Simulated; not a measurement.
# ZrHO (octet): inputs that go wrong

2 inputs are run for ZrHO (octet) as typed; the log has to tell whether the result can be used and what must change.

Computed with an electronic-structure code, Gaussian basis. Level: the settings change from run to run.

34 further runs of the same task are left out: 12 for a known fault of the program, 9 that didn't finish, 13 set aside as unsound or not needed.

**1. What is computed**

The geometry is a PBE0/def2-TZVP stationary point (not a proven minimum) of the parent state, kept for this charge and spin. No spin-orbit coupling is included. Elements past krypton take def2 core potentials.

3 atoms, charge 0, spin multiplicity 8.

Atoms are counted from 1 here; the program's logs count them from 0.

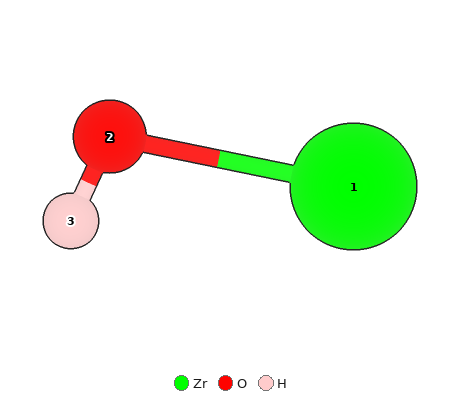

The structure; zirconium green, oxygen red, hydrogen pink; atoms are numbered from 1 in the order of the file.

**2. Attempt 1**

Contents of in.yaml:

```yaml
crystal:
  periodic: [false, false, false]
  atoms:
    - {symbol: Zr, position_ang: [0.000000, -0.236551, 1.833008]}
    - {symbol: O, position_ang: [0.000000, -0.352513, -0.784724]}
    - {symbol: H, position_ang: [0.000000, 0.589064, -1.048284]}
basis:
  gaussian: {orbitals: def2-SVP}
magnetization: {spin_polarized: false, initial_magnetization: 7}
hamiltonian: {xc: r2scan}
correlation: {method: fic_mrcisd_q, electrons: all, active_space: {window: {electrons: 9, orbitals: 9}}}
scf: {lower_state_search: full}
```

Started as:

```sh
$ dft run in.yaml --threads 1 --pin off --events-out ev --progress --plain --max-ram 2393MiB
```

Standard output:

```text
Error: invalid value for `correlation.active_space`: it starts from restricted Hartree–Fock orbitals; set hamiltonian.xc: hf without magnetization.spin_polarized
```

It took 0.03 s on 1 thread of Arm Neoverse V1, shared host.

**Diagnosis.** The run was refused. An active space is asked on a functional's orbitals. Fix: start from Hartree-Fock.

**3. Attempt 2**

Contents of in.yaml:

```yaml
crystal:
  periodic: [false, false, false]
  atoms:
    - {symbol: Zr, position_ang: [0.000000, -0.236551, 1.833008]}
    - {symbol: O, position_ang: [0.000000, -0.352513, -0.784724]}
    - {symbol: H, position_ang: [0.000000, 0.589064, -1.048284]}
basis:
  gaussian: {orbitals: def2-SVP}
magnetization: {spin_polarized: false, initial_magnetization: 7}
correlation: {method: sc_nevpt2, electrons: outside_noble_gas}
scf: {omitted_lower_state_checks: [cluster_reference]}
```

Launched as before.

Standard output:

```text
Error: this correlation method needs an active space: name one as the reference
```

It took 0.03 s on 1 thread of Arm Neoverse V1, shared host.

**Diagnosis.** The run was refused. This method needs an active space and has none. Fix: add an active_space block.

**4. Summary**

```
attempt                   level    ended                                                cause    time
      1  MRCISD+Q(9,9)/def2-SVP  refused  an active space is asked on a functional's orbitals  0.03 s
      2    'sc_nevpt2'/def2-SVP  refused       this method needs an active space and has none  0.03 s
```

2 refused.
